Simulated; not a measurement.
# Bands of 2H-MoSe₂ monolayer along high-symmetry lines

2H-MoSe₂ monolayer; a = 3.282 Å in the plane. The plot shows bands computed with PBE (a plane-wave cutoff of 420 eV and 18 × 18 × 1 k-points). Zero is the top of the valence band.

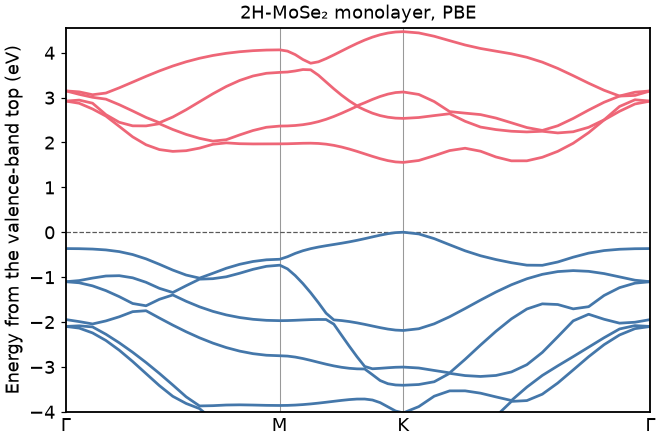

Both band edges lie at K on this path. The gap is 1.56 eV and direct on this path, to within 0.01 eV. Gaps from PBE tend to fall short of measured ones, often by a third or more. Spin–orbit coupling isn't included.

```
point  highest filled (eV)  lowest empty (eV)  difference (eV)
    Γ                −0.36               2.92             3.29
    M                −0.60               1.97             2.57
    K                 0.00               1.56             1.56
```

Run time: 14 s on 2 threads of Intel Xeon Platinum 8375C at 2.90GHz (Ice Lake), shared host (SCF, bands and DOS, PBE-D3(BJ), MoSe2, 3 atoms, k-mesh 18×18×1, cutoff 420 eV).
